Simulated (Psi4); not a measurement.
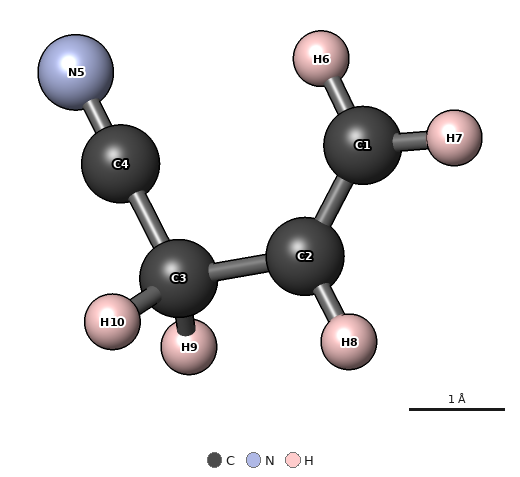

The structure as given in the input (ball-and-stick view, seen at a tilt; atoms are numbered from 1 in the order of the input). Bond lengths as drawn: C–C 1.32 to 1.50 Å, C–H 1.08 to 1.10 Å and C–N 1.15 Å.

# Single-point calculation, with input and output: C4H5N

C4H5N, SMILES C=CCC#N, computed with revPBE/def2-SVP, RKS (Psi4 1.11).

The geometry comes from this level: PBE0-D4/def2-TZVP.

The input (calc.py):
```python
import psi4

psi4.set_memory(1600000000)
psi4.set_num_threads(1)
psi4.set_output_file('c4h5n.out', False)

with open('c4h5n.xyz') as f:
    atoms = ''.join(f.readlines()[2:])
molecule = psi4.geometry('0 1\n' + atoms + 'symmetry c1')

psi4.set_options({
    'basis': 'def2-SVP',
    'puream': True,
    'e_convergence': 1e-09,
    'd_convergence': 1e-08,
    'scf_type': 'pk',
    'dft_radial_points': 99,
    'dft_spherical_points': 590,
})

E, wfn = psi4.energy('revpbe', return_wfn=True)
print(f'revpbe energy: {E:.10f} Eh')
for k, v in sorted(psi4.core.scalar_variables().items()):
    print(f'{k:45s} {v:18.10f}')
```

File c4h5n.xyz:
```
10
C4H5N
C     -1.129800    -0.688300    -0.726400
C     -0.331500    -0.736700     0.326700
C      0.719500     0.278700     0.674500
C      0.811600     1.377200    -0.272100
N      0.873900     2.238900    -1.029700
H     -1.078900     0.123300    -1.444900
H     -1.863000    -1.465500    -0.902800
H     -0.403000    -1.561200     1.030500
H      0.524400     0.697000     1.668600
H      1.702000    -0.202800     0.738800
```

Machine: 1 thread of Intel Xeon (Granite Rapids), 16 GiB of memory available, shared host.

Launch command:
```bash
python calc.py
```

Log:
```
Psi4 1.11 release

   => Loading Basis Set <=

    Name: DEF2-SVP
    Role: ORBITAL
    Keyword: BASIS

         ---------------------------------------------------------
                                   SCF
                              RKS Reference
                        1 Threads,   1525 MiB Core
         ---------------------------------------------------------

  ==> Geometry <==

    Molecular point group: c1
    Full point group: C1

    Geometry (in Angstrom), charge = 0, multiplicity = 1:

       Center              X                  Y                   Z               Mass
    ------------   -----------------  -----------------  -----------------  -----------------
         C           -1.308010652733    -1.161050457404    -0.528198947266    12.000000000000
         C           -0.509710652733    -1.209450457404     0.524901052734    12.000000000000
         C            0.541289347267    -0.194050457404     0.872701052734    12.000000000000
         C            0.633389347267     0.904449542596    -0.073898947266    12.000000000000
         N            0.695689347267     1.766149542596    -0.831498947266    14.003074004430
         H           -1.257110652733    -0.349450457404    -1.246698947266     1.007825032230
         H           -2.041210652733    -1.938250457404    -0.704598947266     1.007825032230
         H           -0.581210652733    -2.033950457404     1.228701052734     1.007825032230
         H            0.346189347267     0.224249542596     1.866801052734     1.007825032230
         H            1.523789347267    -0.675550457404     0.937001052734     1.007825032230

  Running in c1 symmetry.

  Rotational constants: A =      0.38474  B =      0.12499  C =      0.09600 [cm^-1]
  Rotational constants: A =  11534.33265  B =   3747.18893  C =   2878.02744 [MHz]
  Nuclear repulsion =  143.411191678267613

  Charge       = 0
  Multiplicity = 1
  Electrons    = 36
  Nalpha       = 18
  Nbeta        = 18

  ==> Algorithm <==

  SCF Algorithm Type is PK.
  DIIS enabled.
  MOM disabled.
  Fractional occupation disabled.
  Guess Type is SAD.
  Energy threshold   = 1.00e-09
  Density threshold  = 1.00e-08
  Integral threshold = 1.00e-12

  ==> Primary Basis <==

  Basis Set: DEF2-SVP
    Blend: DEF2-SVP
    Number of shells: 45
    Number of basis functions: 95
    Number of Cartesian functions: 100
    Spherical Harmonics?: true
    Max angular momentum: 2

  ==> DFT Potential <==

   => LibXC <=

    Version 7.1.2

   => Composite Functional: REVPBE <=

    revPBE GGA Exchange-Correlation Functional

    Deriv               =              1
    GGA                 =           TRUE
    Meta                =          FALSE

    Exchange Hybrid     =          FALSE
    MP2 Hybrid          =          FALSE

   => Exchange Functionals <=

    1.0000   XC_GGA_X_PBE_R

   => Correlation Functionals <=

    1.0000     XC_GGA_C_PBE

   => LibXC Density Thresholds  <==

    XC_GGA_C_PBE:  1.00E-12
    XC_GGA_X_PBE_R:  1.00E-15

   => Molecular Quadrature <=

    Radial Scheme          =       TREUTLER
    Pruning Scheme         =           NONE
    Nuclear Scheme         =       TREUTLER

    Blocking Scheme        =         OCTREE
    BS radius alpha        =              1
    Pruning alpha          =              1
    Radial Points          =             99
    Spherical Points       =            590
    Total Points           =         548237
    Total Blocks           =           3904
    Max Points             =            256
    Max Functions          =             94
    Weights Tolerance      =       1.00E-15

  ==> Integral Setup <==

  Using in-core PK algorithm.
   Calculation information:
      Number of atoms:                  10
      Number of AO shells:              45
      Number of primitives:             85
      Number of atomic orbitals:       100
      Number of basis functions:        95

      Integral cutoff                 1.00e-12
      Number of threads:                 1

  Performing in-core PK
  Using 20798160 doubles for integral storage.
  We computed 503686 shell quartets total.
  Whereas there are 536130 unique shell quartets.

  ==> DiskJK: Disk-Based J/K Matrices <==

    J tasked:                  Yes
    K tasked:                   No
    wK tasked:                  No
    Memory [MiB]:              621
    Schwarz Cutoff:          1E-12

  Cached 33.4% of DFT collocation blocks in 0.406 [GiB].

  Minimum eigenvalue in the overlap matrix is 6.7080767929E-04.
  Reciprocal condition number of the overlap matrix is 1.1426721852E-04.
    Using symmetric orthogonalization.

  ==> Pre-Iterations <==

  SCF Guess: Superposition of Atomic Densities via on-the-fly atomic UHF (no occupation information).

   -------------------------
    Irrep   Nso     Nmo
   -------------------------
     A         95      95
   -------------------------
    Total      95      95
   -------------------------

  ==> Iterations <==

                        Total Energy        Delta E     RMS |[F,P]|

   @RKS iter SAD:  -209.31472204134246   -2.09315e+02   0.00000e+00
   @RKS iter   1:  -209.51246348612577   -1.97741e-01   8.95687e-03 DIIS/ADIIS
   @RKS iter   2:  -209.19326189835527    3.19202e-01   1.19728e-02 DIIS/ADIIS
   @RKS iter   3:  -209.84510139876812   -6.51840e-01   4.41204e-03 DIIS/ADIIS
   @RKS iter   4:  -209.92028077510628   -7.51794e-02   1.45340e-03 DIIS/ADIIS
   @RKS iter   5:  -209.92873993228824   -8.45916e-03   2.61277e-04 DIIS/ADIIS
   @RKS iter   6:  -209.92901099741124   -2.71065e-04   1.00282e-04 DIIS/ADIIS
   @RKS iter   7:  -209.92905241811749   -4.14207e-05   4.72347e-05 DIIS
   @RKS iter   8:  -209.92906310304414   -1.06849e-05   1.11266e-05 DIIS
   @RKS iter   9:  -209.92906367116268   -5.68119e-07   2.47206e-06 DIIS
   @RKS iter  10:  -209.92906369819781   -2.70351e-08   5.85333e-07 DIIS
   @RKS iter  11:  -209.92906369979582   -1.59801e-09   1.00038e-07 DIIS
   @RKS iter  12:  -209.92906369984178   -4.59579e-11   1.87177e-08 DIIS
   @RKS iter  13:  -209.92906369984388   -2.10321e-12   1.82038e-09 DIIS
  Energy and wave function converged.

  ==> Post-Iterations <==

   Electrons on quadrature grid:
      Ntotal   =   35.9999987346 ; deviation = -1.265e-06

    Orbital Energies [Eh]
    ---------------------

    Doubly Occupied:

       1A    -13.997034     2A     -9.963726     3A     -9.940757
       4A     -9.932622     5A     -9.914736     6A     -0.819564
       7A     -0.748311     8A     -0.661839     9A     -0.535213
      10A     -0.462330    11A     -0.433294    12A     -0.427421
      13A     -0.376530    14A     -0.332748    15A     -0.300176
      16A     -0.295038    17A     -0.294730    18A     -0.249340

    Virtual:

      19A     -0.034642    20A     -0.002849    21A      0.003871
      22A      0.040970    23A      0.070901    24A      0.087664
      25A      0.103292    26A      0.130456    27A      0.144334
      28A      0.228861    29A      0.238602    30A      0.318867
      31A      0.383599    32A      0.411856    33A      0.422693
      34A      0.455423    35A      0.492979    36A      0.493774
      37A      0.519516    38A      0.529957    39A      0.567466
      40A      0.590448    41A      0.593404    42A      0.610927
      43A      0.630851    44A      0.634175    45A      0.642967
      46A      0.646424    47A      0.686103    48A      0.751631
      49A      0.781764    50A      0.827891    51A      0.898868
      52A      0.922048    53A      1.013557    54A      1.085224
      55A      1.100804    56A      1.141311    57A      1.143082
      58A      1.182720    59A      1.371100    60A      1.455242
      61A      1.498544    62A      1.510914    63A      1.553186
      64A      1.561843    65A      1.593117    66A      1.657707
      67A      1.660922    68A      1.705394    69A      1.757429
      70A      1.780691    71A      1.809553    72A      1.840827
      73A      1.877458    74A      1.912232    75A      1.984581
      76A      2.051862    77A      2.130281    78A      2.134476
      79A      2.182063    80A      2.185853    81A      2.238032
      82A      2.308271    83A      2.345378    84A      2.442900
      85A      2.453079    86A      2.631162    87A      2.684181
      88A      2.709678    89A      2.797781    90A      2.883146
      91A      2.930317    92A      2.994450    93A      3.007791
      94A      3.243120    95A      3.409260

    Final Occupation by Irrep:
              A
    DOCC [    18 ]
    NA   [    18 ]
    NB   [    18 ]

  @RKS Final Energy:  -209.92906369984388

   => Energetics <=

    Nuclear Repulsion Energy =            143.4111916782676133
    One-Electron Energy =                -565.4100939744514562
    Two-Electron Energy =                 242.3855771273746313
    DFT Exchange-Correlation Energy =     -30.3157385310346861
    Empirical Dispersion Energy =           0.0000000000000000
    VV10 Nonlocal Energy =                  0.0000000000000000
    Total Energy =                       -209.9290636998438799

Computation Completed

Properties will be evaluated at   0.000000,   0.000000,   0.000000 [a0]

Properties computed using the SCF density matrix

 Multipole Moments:

 ------------------------------------------------------------------------------------
     Multipole            Electronic (a.u.)      Nuclear  (a.u.)        Total (a.u.)
 ------------------------------------------------------------------------------------

 L = 1.  Multiply by 2.5417464519 to convert [e a0] to [Debye]
 Dipole X            :          1.7895991           -1.8859155           -0.0963164
 Dipole Y            :          3.4217391           -4.4796269           -1.0578878
 Dipole Z            :         -1.0502242            1.9534815            0.9032573
 Magnitude           :                                                    1.3943734

 ------------------------------------------------------------------------------------

	total time  =         18 seconds =       0.30 minutes
```

Standard output:
```
revpbe energy: -209.9290636998 Eh
CURRENT ENERGY                                   -209.9290636998
CURRENT REFERENCE ENERGY                         -209.9290636998
DD SOLVATION ENERGY                                 0.0000000000
DFT FUNCTIONAL TOTAL ENERGY                      -209.9290636998
DFT TOTAL ENERGY                                 -209.9290636998
DFT VV10 ENERGY                                     0.0000000000
DFT XC ENERGY                                     -30.3157385310
GRID ELECTRONS ALPHA                               17.9999993673
GRID ELECTRONS BETA                                17.9999993673
GRID ELECTRONS TOTAL                               35.9999987346
NUCLEAR REPULSION ENERGY                          143.4111916783
ONE-ELECTRON ENERGY                              -565.4100939745
PCM POLARIZATION ENERGY                             0.0000000000
PE ENERGY                                           0.0000000000
SCF ITERATION ENERGY                             -209.9290636998
SCF ITERATIONS                                     13.0000000000
SCF TOTAL ENERGY                                 -209.9290636998
TWO-ELECTRON ENERGY                               242.3855771274
XC GRID RADIAL POINTS                              99.0000000000
XC GRID SPHERICAL POINTS                          590.0000000000
XC GRID TOTAL POINTS                           548237.0000000000
```

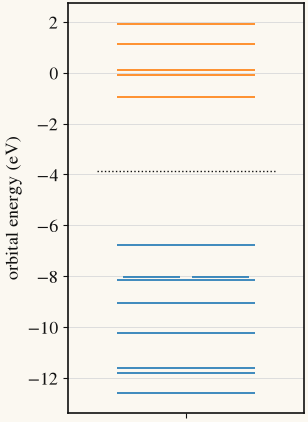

Orbital energies near the frontier; the dotted line parts filled from empty levels, and levels within 0.02 eV of each other stand side by side. Highest filled −6.78 eV, lowest empty −0.94 eV, 5.84 eV apart.

Key numbers:

- outcome: converged
- total energy: −209.929064 hartree
- basis functions: 95
- HOMO: −6.78 eV
- LUMO: −0.94 eV
- dipole moment: 3.54 D
- wall time: 19 s
- peak memory: 0.81 GiB
